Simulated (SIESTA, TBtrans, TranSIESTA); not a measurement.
# 1 layer of graphene between Cu(111) leads, 3.2 Å off each face: electron transport, first of a series

Aim: the trend of the conductance over a series that starts from 1 layer of graphene between Cu(111) leads, 3.2 Å off each face. The current runs along the third cell vector; the first and last atoms are layers of the leads.

Method: PBE, numerical atomic orbitals (SZP), PseudoDojo norm-conserving files converted to PSML; Green functions with half-infinite leads, in the first sound run; inputs show where later runs differ, in SIESTA 5.4.2, TranSIESTA 5.4.2 and TBtrans 5.4.2.

In doubt: a PseudoDojo file used here is known to give poor structures and forces, which bears on pressures, cells, forces and phonons.

## 1. The starting structure

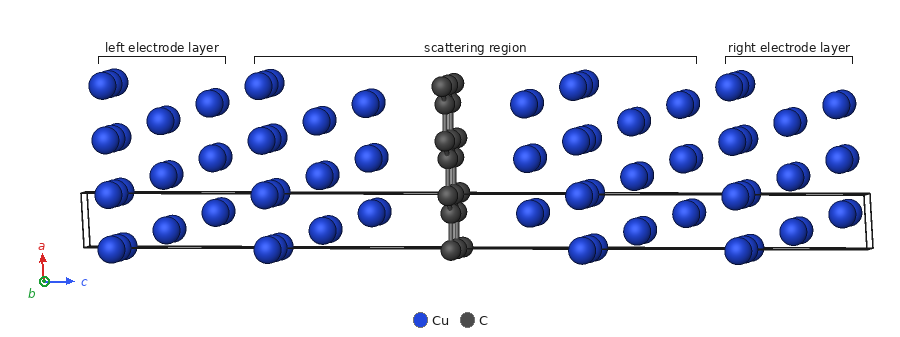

The cell as given, from the side, with the c axis across the page (copper blue, carbon dark grey). 3×2×1 cells are drawn. Bonds to atoms that aren't drawn are left out. Some periodic images of atoms are drawn too.

The cell holds 15 atoms: 13 Cu and 2 C. Cell: a = 2.574 Å, b = 2.574 Å, c = 31.619 Å, α = 90.0°, β = 90.0°, γ = 60.0°. Regions: left electrode layer, 3 atoms (3 Cu); scattering region, 9 atoms (7 Cu and 2 C); right electrode layer, 3 atoms (3 Cu). The structure's axis is c.

Coordinates:

```xyz
15
Lattice="2.5739 0.0000 0.0000 1.2869 2.2290 0.0000 0.0000 0.0000 31.6187" Properties=species:S:1:pos:R:3 pbc="T T T"
Cu    0.0000    0.0000    1.0508
Cu    1.2869    0.7430    3.1523
Cu    2.5739    1.4860    5.2539
Cu    0.0000    0.0000    7.3554
Cu    1.2869    0.7430    9.4570
Cu    2.5739    1.4860   11.5586
C     2.5739    1.4860   14.7586
C     0.0000    0.0000   14.7586
Cu    2.5739    1.4860   17.9586
Cu    0.0000    0.0000   20.0601
Cu    1.2869    0.7430   22.1617
Cu    2.5739    1.4860   24.2632
Cu    0.0000    0.0000   26.3648
Cu    1.2869    0.7430   28.4663
Cu    2.5739    1.4860   30.5679
```

## 2. One principal layer of the lead

The half-infinite leads enter through self-energies, which come from the Hamiltonian of one bulk principal layer. This run also gives the lead's Fermi level, to which the junction is matched.

File ELEC.fdf:

```
SystemLabel ELEC
NumberOfAtoms 3
NumberOfSpecies 2
%block ChemicalSpeciesLabel
  1 29 Cu
  2 6 C
%endblock ChemicalSpeciesLabel
LatticeConstant 1.0 Ang
%block LatticeVectors
  2.573869 0.000000 0.000000
  1.286934 2.229036 0.000000
  0.000000 0.000000 6.304665
%endblock LatticeVectors
AtomicCoordinatesFormat Ang
%block AtomicCoordinatesAndAtomicSpecies
  0.000000 0.000000 1.050777 1
  1.286934 0.743012 3.152332 1
  2.573869 1.486024 5.253887 1
%endblock AtomicCoordinatesAndAtomicSpecies
XC.Functional GGA
XC.Authors PBE
PAO.BasisSize SZP
PAO.EnergyShift 0.01 Ry
PAO.SplitNorm 0.15
Mesh.Cutoff 300 Ry
ElectronicTemperature 300 K
Spin non-polarized
MaxSCFIterations 200
SCF.MustConverge true
SCF.DM.Tolerance 0.0001
SCF.H.Tolerance 0.001 eV
SCF.Mixer.Method Pulay
SCF.Mixer.Weight 0.05
SCF.Mixer.History 10
WriteMullikenPop 1
%block kgrid.MonkhorstPack
  10 0 0 0.0
  0 10 0 0.0
  0 0 16 0.0
%endblock kgrid.MonkhorstPack
Diag.ParallelOverK true
TS.HS.Save true
TS.DE.Save true
```

On the command line:

```console
$ OMP_NUM_THREADS=1 mpirun -n 4 siesta ELEC.fdf > s0.lead.out
```

Log:

```text
[set-up: chosen lines alone; mixer, timer, moment and ruler lines and repeats of a warning are left out throughout]
                           *  WELCOME TO SIESTA  *
reinit: Reading from file ELEC.fdf
reinit: System Label: ELEC
Semicore shell(s) with  8 electrons included in the valence for Cu
%block PAO.Basis                 # Define Basis set
# WARNING: This information might be incomplete!
Cu                    5                    # Species label, number of l-shells
 n=3   0   1                         # n, l, Nzeta
   2.152
   1.000
 n=4   0   1                         # n, l, Nzeta
   6.292
   1.000
 n=3   1   1                         # n, l, Nzeta
   2.384
   1.000
 n=4   1   1                         # n, l, Nzeta
   6.292
   1.000
 n=3   2   1                         # n, l, Nzeta
   4.057
   1.000
C                     2                    # Species label, number of l-shells
 n=2   0   1                         # n, l, Nzeta
   4.484
   1.000
 n=2   1   1 P   1                   # n, l, Nzeta, Polarization, NzetaPol
   5.436
   1.000
%endblock PAO.Basis
siesta: System type = bulk
initatomlists: Number of atoms, orbitals, and projectors:      3    39    54
redata: Spin configuration                          = none
redata: Mesh Cutoff                                 =   300.0000 Ry
redata: Max. number of SCF Iter                     =      200
Total number of electrons:    57.000000
siesta: k-grid: Number of k-points = 860
Attempting to read DM from file... Failed...
InitMesh: MESH = 24 x 24 x 72 = 41472
InitMesh: Mesh cutoff (required, used) =   300.000   320.398 Ry
[...]
iscf     Eharris(eV)        E_KS(eV)     FreeEng(eV)     dDmax    Ef(eV) dHmax(eV)
   scf:    1   -15408.591971   -15453.351251   -15453.358954  0.905176  3.769736 20.746697
   scf:    2   -15461.976134   -15457.740907   -15457.748274  0.114685  3.111472 18.390410
   scf:    3   -15479.735628   -15474.009580   -15474.011412  0.567881 -1.154847  0.700470
   scf:    4   -15474.004963   -15474.040708   -15474.042890  0.029989 -0.904325  0.896484
   scf:    5   -15473.616808   -15473.857221   -15473.859983  0.028280 -0.888233  1.853685
   scf:    6   -15474.138730   -15474.058660   -15474.060642  0.041745 -1.148185  0.056520
   scf:    7   -15474.058349   -15474.058509   -15474.060486  0.000323 -1.151495  0.074340
   scf:    8   -15474.059275   -15474.058980   -15474.060982  0.001492 -1.156946  0.020756
   scf:    9   -15474.059003   -15474.058993   -15474.060997  0.000178 -1.155392  0.011352
mix: Pulay -- inversion failed, > SVD [rank/size] 4 / 8
   scf:   10   -15474.058973   -15474.058984   -15474.060986  0.000140 -1.157043  0.019388
   scf:   11   -15474.058991   -15474.058987   -15474.060991  0.000046 -1.156841  0.017262
   scf:   12   -15474.058995   -15474.058996   -15474.061004  0.000360 -1.153421  0.001934
   scf:   13   -15474.058984   -15474.058993   -15474.060997  0.000271 -1.155315  0.011572
   scf:   14   -15474.058997   -15474.058997   -15474.061004  0.000223 -1.153635  0.000520
   scf:   15   -15474.058996   -15474.058997   -15474.061004  0.000007 -1.153582  0.000169
SCF Convergence by DM+H criterion
max |DM_out - DM_in|         :     0.0000072023
max |H_out - H_in|      (eV) :     0.0001692016
SCF cycle converged after 15 iterations
[...]
siesta: E_KS(eV) =           -15474.0590
[...]
Max    0.000019    constrained
[...]
siesta: Final energy (eV):
siesta:  Band Struct. =   -2113.991671
siesta:       Kinetic =    7065.762240
siesta:       Hartree =    4630.062094
siesta:         Edftu =       0.000000
siesta:       Eso     =       0.000000
siesta:    Ext. field =       0.000000
siesta:         Exch. =   -1803.817648
siesta:         Corr. =     -95.657834
siesta:     Bulk bias =       0.000000
siesta:   Exch.-corr. =   -1899.475481
siesta:  Ion-electron =  -16476.503503
siesta:       Ion-ion =   -8793.904346
siesta:       Ekinion =       0.000000
siesta: D3 dispersion =       0.000000
siesta:         Total =  -15474.058997
siesta:         Fermi =      -1.153582
[...]
WARNING: BASIS_ENTHALPY and BASIS_HARRIS_ENTHALPY files are deprecated. They will be removed in future releases.
[...]
Mulliken Atomic Populations:
Atom #   charge [q] valence [e]  Species
     1    -0.000000   19.000000  Cu
     2    -0.000000   19.000000  Cu
     3     0.000000   19.000000  Cu
--------------------
 Total    -0.000000
[...]
Job completed
Job completed
```

Wall time 7 s (4 MPI ranks of Arm Neoverse V2, shared host); peak memory 0.63 GiB.

Numbers from this step:

* free energy: -15474.0610 eV
* Fermi energy: -1.154 eV
* orbitals: 39
* largest coupling past the next principal layer: 0 eV

SIESTA lists orbital radii in bohr. The longest on the lead's atoms, 6.29 bohr, is 3.33 Å, so two such orbitals overlap up to 6.66 Å; the nearest atoms of layers two apart are 8.54 Å apart. The projectors of the pseudopotentials let the Hamiltonian reach a little farther than the overlap.

The open system couples each principal layer to its neighbours alone. The stored Hamiltonian has no element past the next layer.

(Continued in part 2 of 4.)

[Logs are printed without paths, hosts, clocks, repeated set-up lines and the standing remarks that a program may print on its own settings, such as how far it seeks lower states.]

[Hosts, paths, dates, database ids (printed as entryN), source tags and the programs' standing remarks are cut or masked in the printed files.]

[The hand estimate by Mott's formula is printed only where it lies within 25 % of the full integral.]
